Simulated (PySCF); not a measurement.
## Geometry relaxation, with input and output: SO₂F₂

- system: SO₂F₂
- method: PBE0-D3(BJ)/def2-SVP geometry optimisation, gas phase (PySCF 2.14.0)

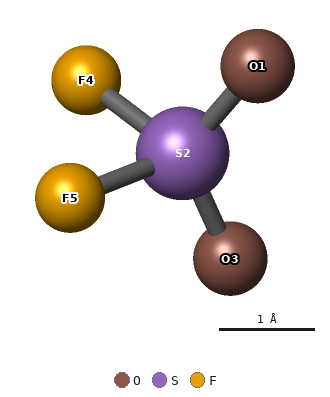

*The starting structure (ball-and-stick view, seen at a tilt; atoms are numbered from 1 in the order of the input).*

Bond lengths as drawn: F–S 1.59 to 1.60 Å and O–S 1.40 to 1.41 Å.

The input
```
{"job": {"xc": "PBE0", "basis": "def2-SVP", "d3": "d3bj", "grid": 1, "shake": 0.01, "kind": "geom"}, "charge": 0, "multiplicity": 1}
O     -0.217900    -1.130410    -0.972470
S     -0.069570    -0.165390     0.040600
O     -0.380960    -0.379060     1.385370
F     -0.711080     1.213960    -0.416610
F      1.413080     0.426940    -0.074770
```

The first line tells a small driver script what to run in PySCF; the rest is the geometry in Å.

Launched with:
```bash
OMP_NUM_THREADS=1 python <driver script> task.json out
```

Output
```
step   0  E = -747.36490128  max force = 0.042847
step   1  E = -747.35288390  max force = 0.084865
step   2  E = -747.36446529  max force = 0.050170
step   3  E = -747.36734833  max force = 0.007339
step   4  E = -747.36757408  max force = 0.001890
step   5  E = -747.36760128  max force = 0.000504
step   6  E = -747.36760177  max force = 0.000199
optimisation converged
```

Trajectory as extended XYZ (Å, eV, eV/Å), 7 frames, from step=0 to step=6
```
5
Properties=species:S:1:pos:R:3:forces:R:3 step=0 energy=-20336.83483
O    -0.2179   -1.1304   -0.9725   -0.2464  -0.7317  -1.1655
S    -0.0696   -0.1654    0.0406    1.4152   1.8484  -1.3302
O    -0.3810   -0.3791    1.3854   -0.4274  -0.1194   2.2033
F    -0.7111    1.2140   -0.4166   -0.1577  -0.5413   0.0620
F     1.4131    0.4269   -0.0748   -0.5838  -0.4560   0.2304
5
Properties=species:S:1:pos:R:3:forces:R:3 step=1 energy=-20336.50782
O     0.8639   -0.6922   -1.0714    0.3582   1.8399   0.7083
S     0.2029   -0.0024    0.0126   -0.7457  -4.3639  -0.0795
O     0.4580   -0.1995    1.3996    1.3111   1.0801   0.2949
F    -1.2479   -0.5724   -0.0829   -1.3526  -0.0756  -0.4846
F    -0.2459    1.4306   -0.2970    0.4290   1.5196  -0.4390
5
Properties=species:S:1:pos:R:3:forces:R:3 step=2 energy=-20336.82296
O     0.8867   -0.6559   -1.0649   -0.2376   1.0349   0.5582
S     0.1652   -0.0429    0.0177    0.1722  -2.5798   0.0688
O     0.4965   -0.1714    1.3986    0.3947   0.4951  -0.0747
F    -1.3056   -0.5882   -0.0958   -0.3940   0.1115  -0.2144
F    -0.2119    1.4225   -0.2946    0.0647   0.9383  -0.3379
5
Properties=species:S:1:pos:R:3:forces:R:3 step=3 energy=-20336.90141
O     0.8861   -0.6239   -1.0681    0.0618  -0.0237   0.2165
S     0.1578   -0.0867    0.0337   -0.2218  -0.1647  -0.1625
O     0.5177   -0.1506    1.4112    0.0760  -0.0338  -0.1405
F    -1.3344   -0.5758   -0.1051   -0.0031  -0.1552   0.0816
F    -0.1963    1.4011   -0.3108    0.0871   0.3774   0.0049
5
Properties=species:S:1:pos:R:3:forces:R:3 step=4 energy=-20336.90756
O     0.8872   -0.6267   -1.0596    0.0168  -0.0224  -0.0590
S     0.1477   -0.0836    0.0284   -0.0051  -0.0386   0.0573
O     0.5177   -0.1513    1.4020   -0.0008   0.0239   0.0003
F    -1.3387   -0.5945   -0.0990    0.0394   0.0972  -0.0109
F    -0.1829    1.4202   -0.3107   -0.0502  -0.0601   0.0122
5
Properties=species:S:1:pos:R:3:forces:R:3 step=5 energy=-20336.90830
O     0.8890   -0.6280   -1.0604   -0.0042  -0.0079  -0.0102
S     0.1496   -0.0853    0.0287   -0.0259  -0.0052   0.0230
O     0.5189   -0.1506    1.4025    0.0117  -0.0034  -0.0054
F    -1.3384   -0.5881   -0.1008    0.0160   0.0136   0.0009
F    -0.1882    1.4162   -0.3090    0.0025   0.0028  -0.0082
5
Properties=species:S:1:pos:R:3:forces:R:3 step=6 energy=-20336.90831
O     0.8887   -0.6280   -1.0601   -0.0026  -0.0060  -0.0044
S     0.1494   -0.0852    0.0292   -0.0093  -0.0068  -0.0022
O     0.5196   -0.1509    1.4028    0.0039   0.0016  -0.0039
F    -1.3381   -0.5878   -0.1014    0.0022   0.0079   0.0102
F    -0.1886    1.4161   -0.3094    0.0058   0.0034   0.0002
```

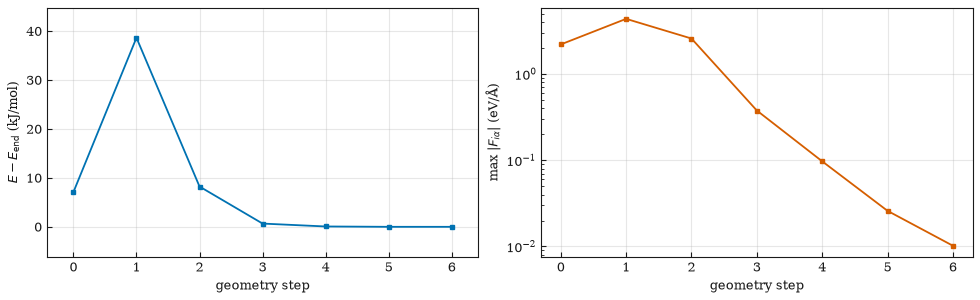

*Progress of the relaxation, step by step (steps are counted from 0).*

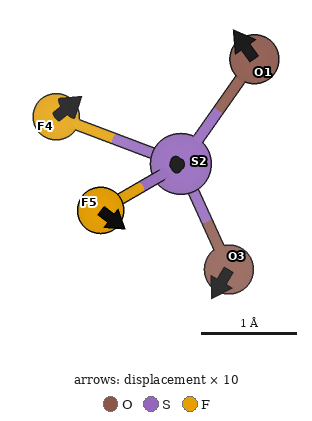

*The starting structure with the displacements as black arrows, magnified 10 times (ball-and-stick view, seen at a tilt). The two geometries are laid on each other by the best rigid fit.*

The largest move after the best rigid fit is that of O1, 0.039 Å. By element the largest moves are O 0.039 Å, F 0.037 Å, S 0.018 Å. Distances before and after: S2–O3 1.397 → 1.424 Å, S2–F5 1.601 → 1.576 Å, O1–S2 1.407 → 1.424 Å, S2–F4 1.588 → 1.576 Å. Among the angles that change: F4–S2–F5 91.8° → 94.8°, O1–S2–F4 110.2° → 107.8°. The energy falls by 7.09 kJ/mol in 6 geometry steps. The largest force component goes from 2.2 to 0.01 eV/Å. (Atoms are counted from 1 in the order of the input.)

Results in brief

- outcome: converged
- total energy: −747.367602 hartree
- dipole moment: 0.78 D
- point group: C2v
- hardware: 1 CPU thread, shared host
- wall time: 11 s
- peak memory: 0.32 GiB

Hardware: one thread of Arm Neoverse V1. The machine was shared with other jobs.
